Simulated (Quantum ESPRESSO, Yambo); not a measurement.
# A GW chain in Yambo: SnS2 (1T monolayer), part 2 of 2

How does a plane-wave GW calculation on SnS2 (1T monolayer) run from the first input to the gap?

Quantum ESPRESSO 7.5 and Yambo 5.3.0; PBE and many-body steps on it, plane waves. Known limits of the many-body steps: not at the basis limit; no spin-orbit coupling.

So far. Step 3 (Bands along the symmetry lines): The gap is 1.564 eV, −0.064 eV from the run before at this level. Step 4 (Empty states on the mesh, 6×6×1 mesh, 484 bands): On this mesh the gap is 1.563 eV.

## Step 5: Conversion and set-up

This step: Yambo 5.3.0; conversion and set-up on PBE, plane waves, norm-conserving pseudopotentials.

The states are converted to the many-body program's format and the q mesh is built.

The run is started by

```sh
$ (cd o/x.save; p2y > p2y.log; mv SAVE ../..); yambo > setup.log
```

Output:

```text
 Yambo, version 5.3.0

 [02] CORE Variables Setup
 =========================

  [02.01] Unit cells
  ==================

  Cell kind             :  HCP
  Atoms in the cell     :  Sn  S
  number of Sn atoms    :  1
  number of S  atoms    :  2

  List of atomic masses
  Mass of Sn    :  118.7100
  Mass of S     :  32.06000

  List of atomic coordinates    : [cc]
  Sn1       :   0.00000   0.00000  14.17295  order 1
  S1       : -0.41306E-09   4.0422       16.970      order 2
  S2       :   3.50068   2.02112  11.37561  order 3

  Alat factors          :   7.00137   6.06336  28.34589 [a.u.]
  Direct lattice volume :   1203.34    [a.u.]
  Direct lattice vectors:  A[ 1 ]  A[ 2 ]  A[ 3 ]
   A[ 1 ]:   1.0000      0.31166E-10   0.0000      [iru]
    7.0014      0.18897E-09   0.0000      [cc]
   A[ 2 ]: -0.500000  1.000000  0.000000  [iru]
  -3.500685  6.063364  0.000000  [cc]
   A[ 3 ]:  0.000000  0.000000  1.000000  [iru]
    0.00000   0.00000  28.34589  [cc]

  Recip. lattice volume :  0.206136 [a.u.]
  Recip. lattice vectors:  B[ 1 ]  B[ 2 ]  B[ 3 ]
   B[ 1 ]:  1.000000  0.500000  0.000000  [iku]
   0.897422  0.518127 -0.000000  [cc]
   B[ 2 ]: -0.31166E-10   1.0000       0.0000      [iku]
  -0.27969E-10   1.0363       0.0000      [cc]
   B[ 3 ]:  0.000000  0.000000  1.000000  [iku]
   0.000000 -0.000000  0.221661  [cc]

  [02.02] Symmetries
  ==================

  Inversion symmetry    : yes
  Spatial inversion     : yes
  Inversion index       :   7
  K-space Time-reversal : no
  Magnetic symmetries   : no
  Group table correct   : yes
  Symmetries units      :  [cc]

   [S  1]:   1.0000     -0.23836E-26   0.0000      0.69680E-16   1.0000       0.0000       0.0000       0.0000       1.0000
   [S  2]:   1.0000      0.53982E-10   0.0000      0.31167E-10  -1.0000       0.0000       0.0000       0.0000      -1.0000
   [S  3]: -0.500000  0.866025  0.000000 -0.866025 -0.500000  0.000000  0.000000  0.000000  1.000000
[...]
[S 11]:  0.500000  0.866025  0.000000  0.866025 -0.500000  0.000000  0.000000  0.000000  1.000000
   [S 12]:  0.500000 -0.866025  0.000000 -0.866025 -0.500000  0.000000  0.000000  0.000000  1.000000

  [02.03] Reciprocal space
  ========================

  nG shells         :   5603
  nG charge         :  125187
  nG WFs            :  18625
  nC WFs            :  15646
  G-vecs. in first 80 shells:  [ Number ]
     1    3    5    7    9   15   27   29   41
    53   55   67   79   81   93   95  101  113
   125  137  149  151  163  175  181  193  205
[...]
787   811   823   835   847   871   873   885
  ...
  Shell energy in first 80 shells:  [ mHa ]
[...]
4583.32      4604.33      4642.78      4688.71      4815.10      4832.20      4856.77      4930.47      4962.15
    5053.30      5120.23      5148.36      5225.27      5330.66      5352.01      5446.37      5527.54      5685.27
[...]
K/Q-points units:
  rlu = crystal or reduced units; cc = cartesian coordinates; iku = interal k-units

  K [1]          [rlu]:  0.000000  0.000000  0.000000
         WF components:  15641
  K [2]          [rlu]:  0.20630E-26  0.16667       0.0000
         WF components:  15646
  K [3]          [rlu]:  0.84079E-27  0.33333       0.0000
         WF components:  15634
  K [4]          [rlu]: -0.21499E-26 -0.50000       0.0000
         WF components:  15632
  K [5]          [rlu]:  0.166667  0.166667  0.000000
         WF components:  15636
  K [6]          [rlu]:  0.166667  0.333333  0.000000
         WF components:  15646
  K [7]          [rlu]:  0.333333  0.333333  0.000000
         WF components:  15642

  [02.05] Energies & Occupations
  ==============================

  [X] === General ===
  [X] Electronic Temperature                        :  0.000000  0.000000 [eV K]
  [X] Bosonic    Temperature                        :  0.000000  0.000000 [eV K]
  [X] Finite Temperature mode                       : no
  [X] El. density                                   :  0.19067E+24 [cm-3]
  [X] Fermi Level                                   : -1.472908 [eV]

  [X] === Gaps and Widths ===
  [X] Conduction Band Min                           :  1.563148 [eV]
  [X] Valence Band Max                              :  0.000000 [eV]
  [X] Filled Bands                                  :  17
  [X] Empty Bands                                   :    18   484
  [X] Direct Gap                                    :  1.797267 [eV]
  [X] Direct Gap localized at k                     :   4
  [X] Indirect Gap                                  :  1.563148 [eV]
  [X] Indirect Gap between kpts                     :   2   4
  [X] Last valence band width                       :  0.560806 [eV]
  [X] 1st conduction band width                     :  1.274000 [eV]

  E @ K [1]:  [eV]
  -128.7679  -84.5429  -84.5429  -84.5401  -20.7563  -20.7563  -20.7233  -20.7001
[...]
occ @ K [1]
[...]
E @ K [2]:  [eV]
[...]
occ @ K [2]
[...]
E @ K [3]:  [eV]
[...]
occ @ K [3]
[...]
E @ K [4]:  [eV]
[...]
occ @ K [4]
[...]
E @ K [5]:  [eV]
[...]
occ @ K [5]
[...]
E @ K [6]:  [eV]
[...]
occ @ K [6]
[...]
E @ K [7]:  [eV]
[...]
occ @ K [7]
[...]
0.000000  0.000000  0.000000  0.000000  0.000000  0.000000  0.000000  0.000000
   0.000000  0.000000  0.000000  0.000000  0.000000  0.000000  0.000000  0.000000

 [03] Transferred momenta grid and indexing
 ==========================================

 IBZ Q-points                                      :   7
 BZ  Q-points                                      :   36

 K/Q-points units:
 rlu = crystal or reduced units; cc = cartesian coordinates; iku = interal k-units

 Q [1]          [rlu]:  0.000000  0.000000  0.000000
 Q [2]          [rlu]:  0.13410E-16  0.16667       0.0000
 Q [3]          [rlu]:  0.26820E-16  0.33333       0.0000
 Q [4]          [rlu]: -0.40230E-16 -0.50000       0.0000
 Q [5]          [rlu]:  0.166667  0.166667  0.000000
 Q [6]          [rlu]:  0.166667  0.333333  0.000000
 Q [7]          [rlu]:  0.333333  0.333333  0.000000

  [03.01] X indexes
  =================

   [03.01.01] Sigma indexes
   ========================

 [06] Game Over & Game summary
```

## Step 6: Screening and self-energy, 6×6×1 mesh, 234 bands, screening to 176.9 eV

Now the one-shot GW correction: screening in the RPA, then the self-energy of the levels asked for.

This step: G0W0 on PBE, plane waves, norm-conserving pseudopotentials.

Input file gw2.in:

```
HF_and_locXC
gw0
dyson
ppa
em1d
rim_cut
rim_w
RandQpts= 3000000
RandGvec= 100 RL
CUTGeo= "slab z"
RandGvecW= 9 RL
EXXRLvcs= 84 Ry
VXCRLvcs= 336 Ry
Chimod= "HARTREE"
% BndsRnXp
 1 | 234 |
%
NGsBlkXp= 13 Ry
% LongDrXp
 1 | 1 | 0 |
%
% GbndRnge
 1 | 234 |
%
DysSolver= "n"
ExtendOut
PPAPntXp= 27.21138 eV
% QPkrange
 2 | 2 | 16 | 19 |
 4 | 4 | 16 | 19 |
 1 | 1 | 16 | 19 |
%
```

The run is started by

```sh
$ OMP_NUM_THREADS=1 mpirun -n 4 yambo -F gw2.in -J gw2 -C gw2 > gw2.log
```

Output:

```text
 Yambo, version 5.3.0

 [02] CORE Variables Setup
 =========================

  [... cell, symmetries and grids as in the set-up ...]

  [02.05] Energies & Occupations
  ==============================

  [X] === General ===
  [X] Electronic Temperature                        :  0.000000  0.000000 [eV K]
  [X] Bosonic    Temperature                        :  0.000000  0.000000 [eV K]
  [X] Finite Temperature mode                       : no
  [X] El. density                                   :  0.19067E+24 [cm-3]
  [X] Fermi Level                                   : -1.472908 [eV]

  [X] === Gaps and Widths ===
  [X] Conduction Band Min                           :  1.563148 [eV]
  [X] Valence Band Max                              :  0.000000 [eV]
  [X] Filled Bands                                  :  17
  [X] Empty Bands                                   :    18   484
  [X] Direct Gap                                    :  1.797267 [eV]
  [X] Direct Gap localized at k                     :   4
  [X] Indirect Gap                                  :  1.563148 [eV]
  [X] Indirect Gap between kpts                     :   2   4
  [X] Last valence band width                       :  0.560806 [eV]
  [X] 1st conduction band width                     :  1.274000 [eV]

 [03] Transferred momenta grid and indexing
 ==========================================

 IBZ Q-points                                      :   7
 BZ  Q-points                                      :   36

 K/Q-points units:
 rlu = crystal or reduced units; cc = cartesian coordinates; iku = interal k-units

 Q [1]          [rlu]:  0.000000  0.000000  0.000000
 Q [2]          [rlu]:  0.13410E-16  0.16667       0.0000
 Q [3]          [rlu]:  0.26820E-16  0.33333       0.0000
 Q [4]          [rlu]: -0.40230E-16 -0.50000       0.0000
 Q [5]          [rlu]:  0.166667  0.166667  0.000000
 Q [6]          [rlu]:  0.166667  0.333333  0.000000
 Q [7]          [rlu]:  0.333333  0.333333  0.000000

 [04] Coloumb potential Random Integration (RIM)
 ===============================================

 Performing RIM of v_slab

  [04.01] RIM initialization
  ==========================

  * Diagonal components only detected *

  8 x (sBL volume)        :  0.045808 [a.u.]
  sBZ random points       :  3000000
  Points outside the sBZ  :  24000829
  RL volume               :  0.206136 [a.u.]
  Integrated volume       :  0.206128 [a.u.]

  [04.02] RIM integrals
  =====================

  Gamma point sphere radius             :  0.040553 [a.u.]
  Points outside the sphere             :  2398884
  [Int_sBZ(q=0) 1/q^2]*(Vol_sBZ)^(-1/3) =:  7.515217
                                 should be <:  7.795600

  Summary of Coulomb integrals for non-metallic bands |Q|[au] RIM/Bare

  Q [1] 0.100000E-4 0.964033 * Q [2] 0.172709 1.010439
  Q [5] 0.299141 1.028269 * Q [3] 0.345418 1.025741
  Q [6] 0.456945 1.018321 * Q [4] 0.518127 1.014873
  Q [7] 0.598282 1.011508
  Non-periodic chartesian directions : none
  Optical renormalization            :  28.34589 [au]
  Polarizability dimension           : length

 [05] Coloumb potential CutOffslab
 =================================

 Cut directionsZ
 Slab Cutoff:Z
 Symmetry test passed : yes

 [06] Dipoles
 ============

  [06.01] Setup: observables and procedures
  =========================================

  [WARNING] [x,Vnl] slows the Dipoles computation. To neglect it rename the ns.kb_pp file

 [07] Dynamic Dielectric Matrix (PPA)
 ====================================

 [WR./gw2//ndb.pp]---------------------------------------------------------------
  Brillouin Zone Q/K grids (IBZ/BZ)                :    7   36    7   36
  RL vectors                                       :  18639 [WF]
  Coulomb cutoff potential                         : slab z
  Electronic Temperature                           :  0.000000 [K]
  Bosonic    Temperature                           :  0.000000 [K]
  PPA    diel. fun.  energies                      : Perdew, Burke & Ernzerhof(X)+Perdew, Burke & Ernzerhof(C)
  wavefunctions                                    : Perdew, Burke & Ernzerhof(X)+Perdew, Burke & Ernzerhof(C)
  Global Gauge                                     : length
  X matrix size                                    :   939
  X band range                                     :    1  234
  X e/h energy range                               : -1.000000 -1.000000 [eV]
  X Time ordering                                  : R
  X Hxc Kernel                                     : HARTREE
  X Drude frequency                                :  0.000000  0.000000
  X poles                                          :  100.0000 [o/o]
  RL vectors in the sum                            :  18639
  [r,Vnl] included                                 : yes
  Field direction                                  :  0.707107E-5  0.707107E-5   0.00000
  BZ energy Double Grid                            : no
  BZ energy DbGd points                            : 0
  BZ Q point size factor                           : -1.000000
  X Optical Averaged directions                    : none

 [08] Local Exchange-Correlation + Non-Local Fock
 ================================================

 [VXC] Plane waves :  125187
 [EXS] Plane waves :  15665

 QP @ state[ 1 ] K range:  1  2
 QP @ state[ 1 ] b range:  16  19
 QP @ state[ 2 ] K range:   4   4
 QP @ state[ 2 ] b range:  16  19

 [xc] Functional : Perdew, Burke & Ernzerhof(X)+Perdew, Burke & Ernzerhof(C)
 [xc] LIBXC used to calculate xc functional
  PP Number of Atomic Species                      :  2
  NLCC RL compoments                               :  125187
  PP Number of Atomic Species                      :  2
  NLCC RL compoments                               :  125187

 [xc] E_xc :  -22.34428 [Ha]
      E_xc :  -44.68856 [Ry]

  Local XC kind (lXC) : Perdew, Burke & Ernzerhof(X)+Perdew, Burke & Ernzerhof(C)
  Non-Local XC kind (nlXC) : Hartree-Fock

  Corrections @ K [1] :  [eV]
 <16|nlXC|16> = -16.03823 -0.28032E-17 <16|lXC|16> = -13.56241  0.18405E-29
 <17|nlXC|17> = -16.03823 -0.68628E-17 <17|lXC|17> = -13.56241  0.37763E-15
 <18|nlXC|18> = -9.232934  0.20347E-17 <18|lXC|18> = -12.72253  0.18882E-15
 <19|nlXC|19> = -6.687434  0.27104E-17 <19|lXC|19> = -10.93135  0.15217E-28

  Corrections @ K [2] :  [eV]
 <16|nlXC|16> = -15.66621 -0.59999E-17 <16|lXC|16> = -12.40260  0.37763E-15
 <17|nlXC|17> = -15.99790  0.10422E-16 <17|lXC|17> = -13.50484 -0.30978E-15
 <18|nlXC|18> = -9.729943  0.23666E-17 <18|lXC|18> = -13.51638 -0.94408E-16
 <19|nlXC|19> = -6.545910  0.12067E-18 <19|lXC|19> = -10.89919 -0.47204E-16

  Corrections @ K [4] :  [eV]
 <16|nlXC|16> = -15.91974 -0.24239E-16 <16|lXC|16> = -12.81514  0.56057E-29
 <17|nlXC|17> = -15.98566  0.83550E-17 <17|lXC|17> = -13.33579  0.14161E-15
 <18|nlXC|18> = -9.005769  0.17692E-17 <18|lXC|18> = -12.41369 -0.47204E-16
 <19|nlXC|19> = -6.372811 -0.15857E-17 <19|lXC|19> = -10.74007 -0.70806E-16

 [09] Dyson equation: Newton solver
 ==================================

  [09.01] RIM-W interpolation
  ===========================

  [WARNING] RIM-W works only for 2D semiconductors with slab cutoff
  Found compatible q grid: 2D
  q_min[ 1 ]:  0.16667      0.16015E-11   0.0000     [rlu]
   0.166667  0.083333  0.000000 [iku]
  q_min[ 2 ]:  0.43907E-11  0.16667       0.0000     [rlu]
  -0.80364E-12  0.16667       0.0000     [iku]
  G-vectors :   9
  G-vectors loaded:   63
  Number of interpolated frequencies:  2

  Evaluating coefficients q = 0
  Evaluating coefficients q = 0

  [09.02] RIM-W integrals
  =======================

  8 x (sBL volume)        :  0.045808 [a.u.]
  sBZ random points       :  3000000
  Points outside the sBZ  :  24000829
  RL volume               :  0.206136 [a.u.]
  Integrated volume       :  0.206128 [a.u.]

  [09.03] RIM integrals
  =====================

  Comparison between head Wc = W - v averages: < Wc > [au] RIM-W/RIM

   < -Wc [Q = 1] > 0.287859E-1 0.271062E-4 * < -Wc [Q = 2] > 0.005051 0.004874
   < -Wc [Q = 3] > 0.961349E-3 0.943662E-3 * < -Wc [Q = 4] > 0.332921E-3 0.329292E-3
   < -Wc [Q = 5] > 0.001390 0.001361 * < -Wc [Q = 6] > 0.471734E-3 0.466973E-3
   < -Wc [Q = 7] > 0.230197E-3 0.228997E-3

  Comparison between head Wc = W - v averages: < Wc > [au] RIM-W/RIM

   < -Wc [G = 1,G`=0] > 0.287859E-1 0.271062E-4 * < -Wc [G = 2,G`=0] >-0.001887 0.000000
   < -Wc [G = 3,G`=0] >-0.001887 0.000000 * < -Wc [G = 4,G`=0] > 0.746038E-5  0.00000
   < -Wc [G = 5,G`=0] > 0.747714E-5  0.00000 * < -Wc [G = 6,G`=0] > 0.136052E-3  0.00000
   < -Wc [G = 7,G`=0] > 0.136033E-3  0.00000 * < -Wc [G = 8,G`=0] >-0.289641E-4  0.00000
   < -Wc [G = 9,G`=0] >-0.289629E-4  0.00000

 [10] G0W0 (W PPA)
 =================

 [  GW  ] Bands range     :    1  234
 [GW/PPA] G damping       :  0.100000 [eV]

 QP @ state[ 1 ] K range:  1  2
 QP @ state[ 1 ] b range:  16  19
 QP @ state[ 2 ] K range:   4   4
 QP @ state[ 2 ] b range:  16  19

  Sc/G bands                                       :    1  234
  Sc/G damping                                     :  0.100000 ev
  Sc bands terminator                              : no
  Sx RL components                                 :  15665

  QP @ state[ 1 ] K range                          :  1  2
  QP @ state[ 1 ] b range                          :  16  19
  QP @ state[ 2 ] K range                          :   4   4
  QP @ state[ 2 ] b range                          :  16  19
  GF energies kind                                 : Perdew, Burke & Ernzerhof(X)+Perdew, Burke & Ernzerhof(C)
  GF WF`s kind                                     : Perdew, Burke & Ernzerhof(X)+Perdew, Burke & Ernzerhof(C)
  Xs energies kind                                 : Perdew, Burke & Ernzerhof(X)+Perdew, Burke & Ernzerhof(C)
  Xs WF`s kind                                     : Perdew, Burke & Ernzerhof(X)+Perdew, Burke & Ernzerhof(C)

 [14] Game Over & Game summary
```

Numbers from this step:

| Quantity | Value |
| --- | --- |
| G0W0 gap on the points computed | 3.083 eV |
| starting gap on the mesh | 1.563 eV |
| k of the valence top | 0, 0.1667, 0 |
| k of the conduction bottom | 0, -0.5, 0 |
| least direct G0W0 gap on the computed points | 3.355 eV |
| Z at the valence top | 0.7536 |
| Z at the conduction bottom | 0.7809 |

The gap on the mesh goes from 1.56 eV to 3.08 eV, a correction of +1.52 eV. The start differs from the 1.63 eV found before because the two sample other k points.

Limits: finite bands, cutoff and mesh; no spin-orbit coupling. v1 is the top filled band, c1 the lowest empty one. The levels before and after the correction (eV, zero at the valence-band top of each column):

```tsv
	conduction bottom	valence top
Kohn-Sham	1.56	0.00
G0W0	3.08	0.00
```

```tsv
	level	energy (eV)
Kohn-Sham	(0 0.167 0) v2	-0.613
Kohn-Sham	(0 0.167 0) v1	0.000
Kohn-Sham	(0 0.167 0) c1	2.837
Kohn-Sham	(0 0.167 0) c2	4.634
Kohn-Sham	(0 -0.5 0) v2	-0.429
Kohn-Sham	(0 -0.5 0) v1	-0.234
Kohn-Sham	(0 -0.5 0) c1	1.563
Kohn-Sham	(0 -0.5 0) c2	4.796
G0W0	(0 0.167 0) v2	-0.815
G0W0	(0 0.167 0) v1	0.000
G0W0	(0 0.167 0) c1	4.433
G0W0	(0 0.167 0) c2	6.072
G0W0	(0 -0.5 0) v2	-0.586
G0W0	(0 -0.5 0) v1	-0.272
G0W0	(0 -0.5 0) c1	3.083
G0W0	(0 -0.5 0) c2	6.270
```

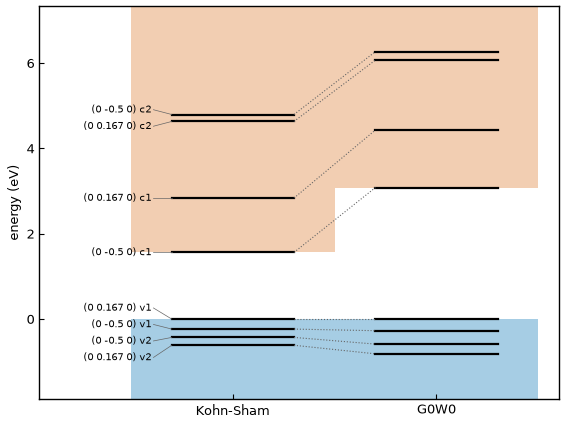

Levels before and after the correction. Shaded: valence and conduction bands.

## Step 7: Where the time went

Times are wall times on the hardware named with each run, good to a factor of about two.

```tsv
step	time	memory (GiB)
ground state	29 s	0.66
bands along the symmetry lines	17 s	0.48
empty states on the mesh	4.9 min	2.8
```

## Step 8: What came out

| Quantity | Value |
| --- | --- |
| PBE gap | 1.56 eV, indirect |
| G0W0 gap on the mesh | 3.08 eV |
| GW settings | 6×6×1 mesh, 234 bands, screening to 176.9 eV, Godby-Needs plasmon pole |
| known limits | not at the basis limit; no spin-orbit coupling |

**Reading.** G0W0 moves the gap on the mesh from 1.56 eV to 3.08 eV (+1.52 eV), with Z of 0.75 and 0.78 at the edges. Only 3 of the mesh's irreducible points were corrected, so a valley elsewhere could overtake. The dearest step here is «screening and self-energy». Bands and cutoff are finite, so the gap is not at the basis limit. The miss can reach some tenths of an eV and take either sign; the mesh is an error of its own. In the G0W0 run levels were corrected at 3 k points alone, so a gap called «on the mesh» is the least over those, and an edge elsewhere would be missed. The many-body steps are scalar-relativistic: spin-orbit coupling is not in them.

[Paths, hosts, dates, memory and timing lines, banners, echoed tables and standing remarks are left out of the program output.]

[Logs are printed without paths, hosts, clocks, repeated set-up lines and the standing remarks that a program may print on its own settings, such as how far it seeks lower states.]

[Runs of the session that timed out or met a known fault of the program may be left out.]

[Hosts, paths, dates, database ids (printed as entryN), source tags and the programs' standing remarks are cut or masked in the printed files.]
